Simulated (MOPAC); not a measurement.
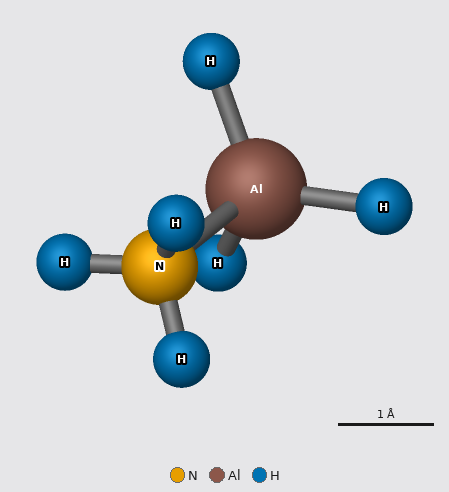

Fig. 1: The structure (ball-and-stick view, seen at a tilt). Sticks mark near contacts. Bond lengths as drawn: Al–H 1.42 Å, Al–N 1.95 Å and H–N 1.01 Å.

## Run report: AlNH6, frequency calculation (part 1 of 2)

The run: frequency calculation of AlNH6. Method and program: MNDO, closed shell (MOPAC 23.2.5).

The geometry was optimised with MNDO.

## Log
```
MOPAC v23.2.5
MNDO CALCULATION RESULTS

 *  MNDO       - The MNDO Hamiltonian to be used
 *  FORCE      - FORCE CALCULATION SPECIFIED
 *  THREADS=1  - MULTI-THREADING NOT USED
 *  AUX        - OUTPUT AUXILIARY INFORMATION
 *  THERMO     - THERMODYNAMIC QUANTITIES TO BE CALCULATED
MNDO FORCE THERMO(298,398,100) AUX(PRECISION=6) T=10M THREADS=1

   ATOM   CHEMICAL          X               Y               Z
  NUMBER   SYMBOL      (ANGSTROMS)     (ANGSTROMS)     (ANGSTROMS)

     1       N         -0.27066900  *  -0.10469800  *  -0.89903400  *
     2      Al          0.31034900  *   0.08095600  *   0.95746900  *
     3       H          0.21467100  *   0.53320400  *  -1.51545400  *
     4       H         -1.25876300  *   0.08005800  *  -1.00845100  *
     5       H         -0.10744600  *  -1.03612700  *  -1.25710600  *
     6       H         -0.01827200  *   1.43719200  *   1.24204700  *
     7       H          1.70148400  *  -0.21086200  *   0.86859800  *
     8       H         -0.48361800  *  -0.89785700  *   1.62070900  *

          CARTESIAN COORDINATES

    NO.       ATOM           X           Y           Z

     1         N         -0.2707     -0.1047     -0.8990
     2        Al          0.3103      0.0810      0.9575
     3         H          0.2147      0.5332     -1.5155
     4         H         -1.2588      0.0801     -1.0085
     5         H         -0.1074     -1.0361     -1.2571
     6         H         -0.0183      1.4372      1.2420
     7         H          1.7015     -0.2109      0.8686
     8         H         -0.4836     -0.8979      1.6207

           Empirical Formula: H6 N Al  =     8 atoms

      MOLECULAR POINT GROUP   :   C3v

      RHF CALCULATION, NO. OF DOUBLY OCCUPIED LEVELS = 7

          HEAT OF FORMATION =      -6.543159 KCALS/MOLE

          CARTESIAN COORDINATE DERIVATIVES

   NUMBER  ATOM         X            Y            Z

     1       N      0.008521     0.007372    -0.002907
     2      Al      0.012946     0.001758    -0.004349
     3       H     -0.021497     0.005245    -0.006790
     4       H      0.002512    -0.005022    -0.004149
     5       H      0.006299    -0.001421     0.014257
     6       H      0.000419    -0.006530     0.005683
     7       H     -0.001353    -0.005949     0.000496
     8       H     -0.007847     0.004548    -0.002243

 DIPOLE           X         Y         Z       TOTAL
 POINT-CHG.    -5.045     0.000     0.000     5.045
 HYBRID        -1.272    -0.000    -0.000     1.272
 SUM           -6.317     0.000    -0.000     6.317

          GRADIENT NORM =   0.03680

          MOLECULAR WEIGHT =   47.04

          ROTATIONAL CONSTANTS IN CM(-1)

          A =    1.98030747   B =    0.33308979   C =    0.33308696

           PRINCIPAL MOMENTS OF INERTIA IN UNITS OF 10**(-40)*GRAM-CM**2

          A =       14.1356   B =       84.0397   C =       84.0404

          ORIENTATION OF MOLECULE IN FORCE CALCULATION

    NO.       ATOM         X         Y         Z

     1          N      -1.2415    0.0000    0.0000
     2         Al       0.7126    0.0000    0.0000
     3          H      -1.6222    0.9368    0.0000
     4          H      -1.6217   -0.4686    0.8113
     5          H      -1.6217   -0.4686   -0.8114
     6          H       1.0141    0.6886    1.2097
     7          H       1.0141    0.7031   -1.2013
     8          H       1.0137   -1.3920   -0.0084

    FIRST DERIVATIVES WILL BE USED IN THE CALCULATION OF SECOND DERIVATIVES

          ESTIMATED TIME TO COMPLETE CALCULATION =        0.00 SECONDS

    FOR POINT-GROUP C3v  THERE ARE   6 UNIQUE SYMMETRY FUNCTIONS.

 STEP:   1 TIME =     0.01 SECS, INTEGRAL =      0.01 TIME LEFT:    599.99
 STEP:   2 TIME =     0.00 SECS, INTEGRAL =      0.01 TIME LEFT:    599.99
 STEP:   3 TIME =     0.00 SECS, INTEGRAL =      0.01 TIME LEFT:    599.99
 STEP:   4 TIME =     0.01 SECS, INTEGRAL =      0.02 TIME LEFT:    599.98
 STEP:   5 TIME =     0.00 SECS, INTEGRAL =      0.02 TIME LEFT:    599.98
 STEP:   6 TIME =     0.00 SECS, INTEGRAL =      0.02 TIME LEFT:    599.98
 STEP:   7 TIME =     0.00 SECS, INTEGRAL =      0.02 TIME LEFT:    599.98
 STEP:   8 TIME =     0.01 SECS, INTEGRAL =      0.02 TIME LEFT:    599.98
 STEP:   9 TIME =     0.00 SECS, INTEGRAL =      0.02 TIME LEFT:    599.98
 STEP:  10                       INTEGRAL =      0.02 TIME LEFT:    599.98
 STEP:  11                       INTEGRAL =      0.02 TIME LEFT:    599.98
 STEP:  12                       INTEGRAL =      0.02 TIME LEFT:    599.98
 STEP:  13                       INTEGRAL =      0.02 TIME LEFT:    599.98
 STEP:  14                       INTEGRAL =      0.02 TIME LEFT:    599.98
 STEP:  15                       INTEGRAL =      0.02 TIME LEFT:    599.98
 STEP:  16 TIME =     0.00 SECS, INTEGRAL =      0.02 TIME LEFT:    599.98
 STEP:  17 TIME =     0.00 SECS, INTEGRAL =      0.02 TIME LEFT:    599.98
 STEP:  18 TIME =     0.01 SECS, INTEGRAL =      0.03 TIME LEFT:    599.97
 STEP:  19                       INTEGRAL =      0.03 TIME LEFT:    599.97
 STEP:  20                       INTEGRAL =      0.03 TIME LEFT:    599.97
 STEP:  21                       INTEGRAL =      0.03 TIME LEFT:    599.97
 STEP:  22                       INTEGRAL =      0.03 TIME LEFT:    599.97
 STEP:  23                       INTEGRAL =      0.03 TIME LEFT:    599.97
 STEP:  24                       INTEGRAL =      0.03 TIME LEFT:    599.97

(To convert to Hartree/Bohr^2, multiply by (10^(-21) x N x a0^2)/(4.184 x 627.51) =  0.0642)

           FORCE MATRIX IN MILLIDYNES/ANGSTROM

                  N  1      Al  2       H  3       H  4       H  5       H  6
 ------------------------------------------------------------------------------
     N    1  16.172244
    Al    2   1.487814   6.566758
     H    3   6.569491   0.271633   7.210451
     H    4   6.569643   0.271836   0.838775   7.210451
     H    5   6.569764   0.271870   0.838682   0.838775   7.210451
     H    6   0.227915   2.357754   0.010919   0.011161   0.046126   2.532078
     H    7   0.228205   2.357728   0.011207   0.046040   0.011040   0.179294
     H    8   0.228085   2.357665   0.046040   0.011040   0.011207   0.179344

                  H  7       H  8
 ------------------------------
     H    7   2.532078
     H    8   0.179294   2.532078

          HEAT OF FORMATION =      -6.543159 KCALS/MOLE

          ZERO POINT ENERGY      40.071 KCAL/MOL

           NORMAL COORDINATE ANALYSIS (Total motion = 1 Angstrom)

   Root No.       1         2         3         4         5         6         7         8

                 1 A2      1 E       1 E       1 A1      2 E       2 E       2 A1      3 E

                  81.2     537.2     537.2     557.3     800.2     800.2     862.7     869.9

           1   -0.0000    0.0000    0.0000    0.1918    0.0000   -0.0000   -0.0168   -0.0000
           2    0.0000   -0.0009   -0.0007    0.0000   -0.0462    0.0092    0.0000    0.0026
           3   -0.0000   -0.0007    0.0009    0.0000   -0.0090   -0.0472   -0.0000    0.0034
           4    0.0000   -0.0000   -0.0000   -0.1191   -0.0000    0.0000   -0.0232    0.0000
           5   -0.0000    0.0129    0.0081   -0.0000    0.0161   -0.0032   -0.0000   -0.0147
           6    0.0000    0.0084   -0.0124   -0.0000    0.0031    0.0164   -0.0000   -0.0192
           7   -0.0000   -0.1278   -0.0798    0.2010    0.2851   -0.0564   -0.0132   -0.0211
           8    0.0000   -0.0548   -0.0343    0.0074    0.0743   -0.0146    0.0016   -0.0063
           9    0.1992   -0.0361    0.0536   -0.0000    0.0148    0.0782   -0.0002   -0.0092
          10   -0.0000   -0.0078    0.1466    0.2010   -0.0947    0.2804   -0.0132   -0.0134
          11   -0.1726   -0.0556   -0.0343   -0.0037    0.0762   -0.0139   -0.0006   -0.0072
          12   -0.0996   -0.0361    0.0528    0.0064    0.0154    0.0762    0.0015   -0.0088
          13    0.0000    0.1356   -0.0668    0.2010   -0.1903   -0.2240   -0.0132    0.0346
          14    0.1725   -0.0552   -0.0350   -0.0037    0.0758   -0.0160   -0.0010   -0.0064
          15   -0.0997   -0.0353    0.0532   -0.0064    0.0134    0.0766   -0.0013   -0.0082
          16   -0.0000    0.2756   -0.1361   -0.0264    0.1033    0.1216    0.2981    0.0937
          17    0.1161   -0.0553   -0.0384   -0.0054    0.0005   -0.0148   -0.0357    0.0327
          18   -0.0671   -0.0318    0.0537   -0.0094   -0.0163   -0.0103   -0.0624   -0.0588
          19    0.0000   -0.0155    0.2982   -0.0264    0.0514   -0.1522    0.2981   -0.0363
          20   -0.1161   -0.0591   -0.0327   -0.0054    0.0059    0.0135   -0.0362    0.3659
          21   -0.0670   -0.0376    0.0501    0.0093    0.0114   -0.0158    0.0621    0.1957
          22   -0.0000   -0.2601   -0.1620   -0.0264   -0.1547    0.0306    0.2981   -0.0574
          23    0.0000   -0.0521   -0.0324    0.0108   -0.0208    0.0041    0.0719   -0.0211
          24    0.1341   -0.0380    0.0568    0.0000    0.0022    0.0114    0.0003    0.3569

   Root No.       9        10        11        12        13        14        15        16

                 3 E       3 A1      4 E       4 E       5 E       5 E       4 A1      6 E

                 869.9    1575.7    1796.3    1796.3    2084.7    2084.7    2090.1    3536.9

           1   -0.0000   -0.0636    0.0000    0.0000   -0.0000   -0.0000    0.0017    0.0000
           2    0.0033    0.0000    0.0006   -0.0382    0.0004   -0.0006   -0.0000   -0.0005
           3   -0.0025    0.0000   -0.0376   -0.0006   -0.0005   -0.0004   -0.0000   -0.0513
           4    0.0000    0.0015   -0.0000    0.0000   -0.0000    0.0000    0.0069    0.0000
           5   -0.0186   -0.0000    0.0000   -0.0002    0.0146   -0.0227    0.0000   -0.0000
           6    0.0143   -0.0000   -0.0002   -0.0000   -0.0208   -0.0159   -0.0000   -0.0002
           7   -0.0269    0.2844    0.0024   -0.1542    0.0008   -0.0013    0.0022   -0.0018
           8   -0.0080    0.1184    0.0014   -0.0828    0.0012   -0.0018   -0.0006    0.0044
           9    0.0068   -0.0000    0.4335    0.0071   -0.0002   -0.0002   -0.0009   -0.0183
          10    0.0312    0.2845   -0.1325    0.0749   -0.0014   -0.0002    0.0023   -0.1735
          11   -0.0084   -0.0592    0.2181    0.3138    0.0010   -0.0002    0.0011   -0.2219
          12    0.0059    0.1025    0.0437    0.2276   -0.0017   -0.0004   -0.0001    0.3659
          13   -0.0043    0.2845    0.1300    0.0792    0.0006    0.0014    0.0023    0.1753
          14   -0.0090   -0.0592   -0.2279    0.3064   -0.0001   -0.0011   -0.0005    0.2240
          15    0.0066   -0.1025    0.0509   -0.2261   -0.0009   -0.0017    0.0010    0.3698
          16   -0.0118   -0.0033   -0.0001   -0.0001    0.0477    0.1124   -0.0718    0.0002
          17    0.3765    0.0006   -0.0007    0.0001    0.1086    0.2300   -0.1588    0.0003
          18   -0.2124    0.0011   -0.0007   -0.0007    0.1670    0.4089   -0.2778    0.0003
          19    0.0846   -0.0033    0.0001   -0.0000   -0.1129   -0.0110   -0.0718   -0.0002
          20    0.1295    0.0006    0.0007    0.0001   -0.2345   -0.0340   -0.1611   -0.0003
          21    0.1109   -0.0010   -0.0007    0.0007    0.4084    0.0337    0.2765    0.0003
          22   -0.0728   -0.0033    0.0000    0.0001    0.0652   -0.1014   -0.0718   -0.0000
          23   -0.0269   -0.0012    0.0000   -0.0011   -0.2721    0.4228    0.3200    0.0000
          24   -0.2647   -0.0000    0.0005    0.0000   -0.0095   -0.0074    0.0013   -0.0003

   Root No.      17        18

                 6 E       5 A1

                3536.9    3613.1

           1    0.0000    0.0219
           2   -0.0456   -0.0000
           3    0.0004   -0.0000
           4    0.0000    0.0005
           5   -0.0002    0.0000
           6    0.0000    0.0000
           7   -0.1789   -0.1054
           8    0.4412    0.3076
           9    0.0001   -0.0000
          10    0.0908   -0.1054
          11    0.0998   -0.1538
          12   -0.2010    0.2664
          13    0.0881   -0.1054
          14    0.0964   -0.1538
          15    0.1952   -0.2664
          16    0.0001   -0.0005
          17   -0.0001   -0.0003
          18    0.0003   -0.0005
          19    0.0001   -0.0005
          20   -0.0001   -0.0003
          21   -0.0003    0.0005
          22   -0.0002   -0.0004
          23    0.0005    0.0006
          24    0.0000   -0.0000

           MASS-WEIGHTED COORDINATE ANALYSIS (NORMAL COORDINATES)

   Root No.       1         2         3         4         5         6         7         8

                 1 A2      1 E       1 E       1 A1      2 E       2 E       2 A1      3 E

                  81.2     537.2     537.2     557.3     800.2     800.2     862.7     869.9

           1   -0.0000    0.0000    0.0000    0.7097    0.0000   -0.0000   -0.1142   -0.0000
           2    0.0000   -0.0074   -0.0058    0.0000   -0.3673    0.0716    0.0000    0.0168
           3   -0.0000   -0.0058    0.0075    0.0000   -0.0716   -0.3673   -0.0000    0.0216
           4    0.0000   -0.0000   -0.0000   -0.6118   -0.0000    0.0000   -0.2189    0.0000
           5   -0.0000    0.1451    0.0945   -0.0000    0.1774   -0.0347   -0.0000   -0.1315
           6    0.0000    0.0945   -0.1451   -0.0000    0.0347    0.1774   -0.0000   -0.1714
           7   -0.0000   -0.2782   -0.1800    0.1996    0.6073   -0.1177   -0.0241   -0.0365
           8    0.0001   -0.1192   -0.0774    0.0073    0.1582   -0.0305    0.0030   -0.0109
           9    0.4789   -0.0786    0.1211   -0.0000    0.0315    0.1632   -0.0004   -0.0158
          10   -0.0000   -0.0168    0.3310    0.1996   -0.2017    0.5848   -0.0241   -0.0231
          11   -0.4148   -0.1211   -0.0775   -0.0036    0.1623   -0.0291   -0.0012   -0.0124
          12   -0.2394   -0.0785    0.1192    0.0063    0.0329    0.1590    0.0028   -0.0152
          13    0.0000    0.2950   -0.1509    0.1996   -0.4056   -0.4671   -0.0241    0.0596
          14    0.4148   -0.1201   -0.0790   -0.0037    0.1615   -0.0334   -0.0018   -0.0111
          15   -0.2396   -0.0769    0.1202   -0.0063    0.0286    0.1598   -0.0024   -0.0142
          16   -0.0000    0.5998   -0.3075   -0.0262    0.2201    0.2536    0.5434    0.1616
          17    0.2792   -0.1204   -0.0866   -0.0053    0.0011   -0.0309   -0.0650    0.0569
          18   -0.1612   -0.0691    0.1213   -0.0093   -0.0347   -0.0215   -0.1137   -0.1018
          19    0.0000   -0.0336    0.6732   -0.0262    0.1096   -0.3174    0.5434   -0.0625
          20   -0.2792   -0.1286   -0.0738   -0.0054    0.0125    0.0281   -0.0660    0.6313
          21   -0.1611   -0.0819    0.1130    0.0092    0.0243   -0.0329    0.1132    0.3377
          22   -0.0000   -0.5662   -0.3657   -0.0262   -0.3296    0.0638    0.5434   -0.0991
          23    0.0001   -0.1135   -0.0731    0.0107   -0.0442    0.0085    0.1310   -0.0365
          24    0.3224   -0.0826    0.1282    0.0000    0.0047    0.0238    0.0005    0.6154

   Root No.       9        10        11        12        13        14        15        16

                 3 E       3 A1      4 E       4 E       5 E       5 E       4 A1      6 E
```

Time and hardware: the MOPAC run behind this (8 atoms in its input) took 0.06 s of wall time on one thread of Arm Neoverse N1. Launch command: `mopac job.mop`. The host was shared with other jobs, which can slow a run.
